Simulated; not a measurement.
## Electronic structure of CH8B2Sn in real space

```yaml
atoms:
  - { symbol: C, position_ang: [0.8594, -2.2629, -0.2845] }
  - { symbol: B, position_ang: [0.5617, -0.7554, -0.1021] }
  - { symbol: B, position_ang: [0.2422, 0.6732, 0.2903] }
  - { symbol: Sn, position_ang: [1.9768, 0.5869, 1.8484] }
  - { symbol: H, position_ang: [1.8268, -2.4067, -0.8069] }
  - { symbol: H, position_ang: [0.8938, -2.8256, 0.6700] }
  - { symbol: H, position_ang: [0.0693, -2.7194, -0.9186] }
  - { symbol: H, position_ang: [-0.4824, -0.3445, 0.8006] }
  - { symbol: H, position_ang: [-0.3149, 1.7367, 0.2168] }
  - { symbol: H, position_ang: [2.8103, -0.9213, 2.0460] }
  - { symbol: H, position_ang: [1.3976, 1.0511, 3.4170] }
  - { symbol: H, position_ang: [3.1397, 1.7487, 1.3084] }
```

Geometry: PBE-D3(BJ)/def2-SVP; core potentials replace the inner electrons of Sn.

All numbers below come from isolated molecule in a Gaussian basis; Kohn-Sham density functional theory, functional PBE0.

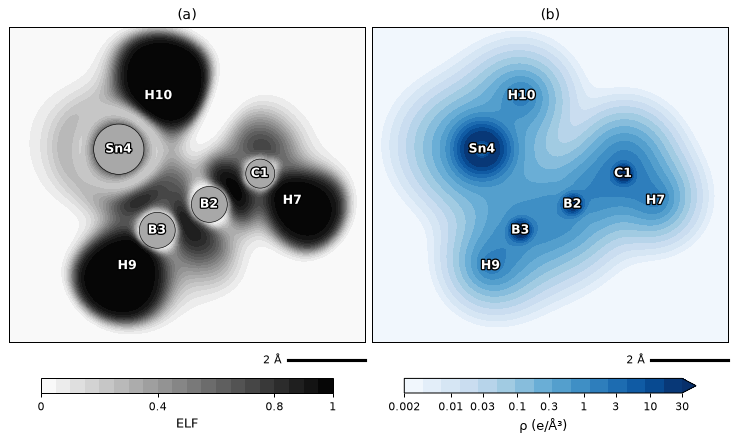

Figure 1. (a) electron localisation function; (b) electron density on the plane of atoms B3, Sn4 and H10. Grey discs cover the atomic cores in the ELF map.

> Read the bonding off the picture.

- The section cuts through C, B, Sn and H sites.
- B–B (1.52 Å): ρ is about 1.2 e/Å³ halfway; the ELF peaks at about 0.90 between the atoms (a covalent bond).
- C–B (1.55 Å): ρ at the midpoint is about 1.4 e/Å³; the ELF peaks at about 1 between the atoms; a shared electron pair.
- Sn–B (2.33 Å): the density is about 0.5 e/Å³ at the midpoint; the ELF peaks at about 0.80 between the atoms.
- C–H (1.11 Å): ρ at the midpoint is about 1.9 e/Å³; the ELF climbs to about 1 towards the hydrogen, as it does in any bond to H: a covalent bond by its length.
- B–H (1.20 Å): ρ at the midpoint is about 1.2 e/Å³; the ELF climbs to about 1 towards the hydrogen (a covalent bond by its length).

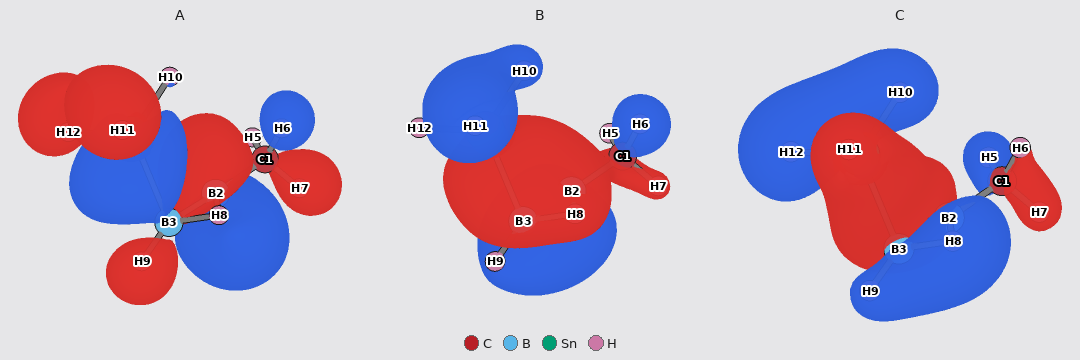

Figure 2. Three frontier orbitals at ±0.06 Å⁻³ᐟ² (red and blue are the two phases), in no order.

> Order the three orbitals by energy and name them.

C is the HOMO−1 (−8.31 eV). By Hirshfeld shares it lies mainly on Sn4 (about 25 %), B3 (about 20 %), B2 (about 15 %), H12 (about 15 %) and H8 (about 10 %). B is the HOMO (−7.09 eV). Its weight (Hirshfeld) is mainly on B3 (about 35 %), B2 (about 25 %), Sn4 (about 20 %) and H11 (about 5 %). A is the LUMO (−1.05 eV). It lies mainly on B2 (about 35 %), Sn4 (about 25 %), B3 (about 10 %), C1 (about 5 %) and H11 (about 5 %).

> What is the HOMO–LUMO gap?

6.04 eV between the orbital energies.

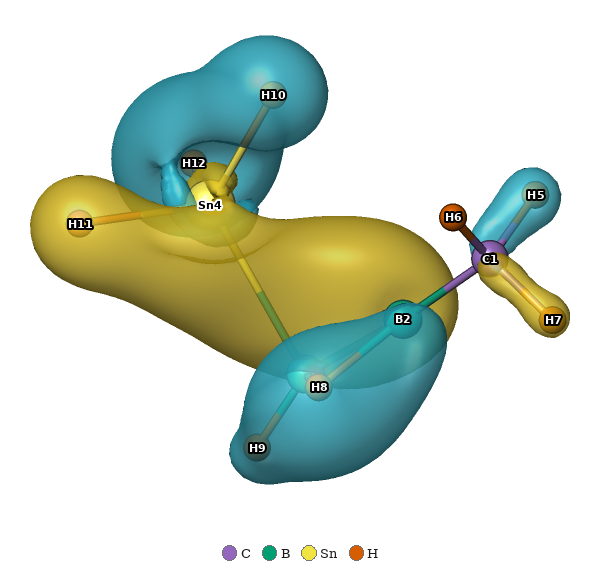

Figure 3. The HOMO−1 at ±0.1 Å⁻³ᐟ² (yellow and cyan are the two phases), seen at a tilt.

> Where does this orbital lie, and at what energy?

Its weight (Hirshfeld) is mainly on Sn4 (about 25 %), B3 (about 20 %), B2 (about 15 %), H12 (about 15 %) and H8 (about 10 %). Its energy is −8.31 eV.

Cost: the run behind this (12 atoms in its input) took 9.9 s of wall time on 2 threads of Arm Neoverse V1. The command was `dft run input.yaml --threads 2 --pin off --max-ram 4350MiB --events-out events.jsonl --progress --plain --runs-dir runs`. The host was shared with other jobs. The program was a development build.
